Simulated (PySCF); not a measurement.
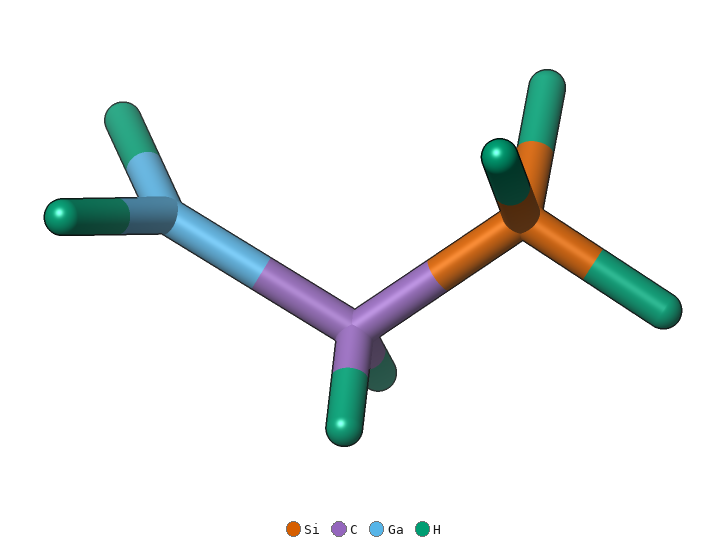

(Drawn from a calculation with PySCF.)

The picture shows a molecular structure as a stick model. Every bond is drawn as one stick, whatever its order.

**Which formula does it have?**

CH₇GaSi, 10 atoms: 1 carbon, 7 hydrogen, 1 gallium and 1 silicon.

**Count the bonded pairs by element.**

3 Si–H, 2 C–H, 2 Ga–H, 1 C–Si, 1 C–Ga.

**Write the SMILES.**

[SiH3][CH2][GaH2]

**Name functional groups in it.**

Among them: Si–H bond.

Timing: the PBE0-D3(BJ)/def2-SVP geometry optimisation behind this (10 atoms in its input) took 60 s of wall time on one thread of Arm Neoverse V2, with a peak memory of 0.41 GiB. The host was shared with other jobs, which can slow a run.
